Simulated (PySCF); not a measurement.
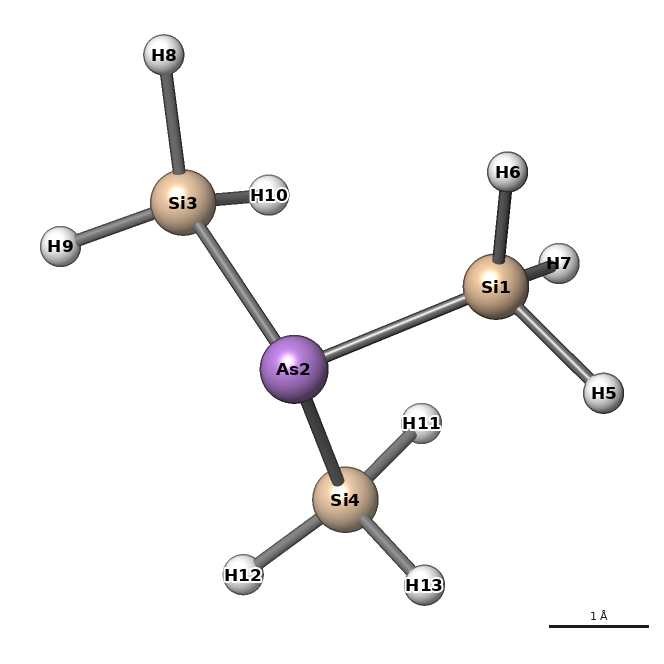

Geometry: a frame of a GFN2-xTB molecular-dynamics simulation, not a minimum.

What is the geometry at Si3?

Answer. Si3 has 4 neighbours (As2 at 2.37, H8 at 1.63, H9 at 1.44, H10 at 1.56 Å); the arrangement is tetrahedral.

How are the neighbours of atom 2 arranged?

Answer. As2 has 3 neighbours (Si1 at 2.22, Si3 at 2.37, Si4 at 2.34 Å); the arrangement is trigonal pyramidal.

The PBE0/pcSseg-1 NMR shielding run behind this (13 atoms in its input) took 46 s of wall time on one thread (processor not recorded).
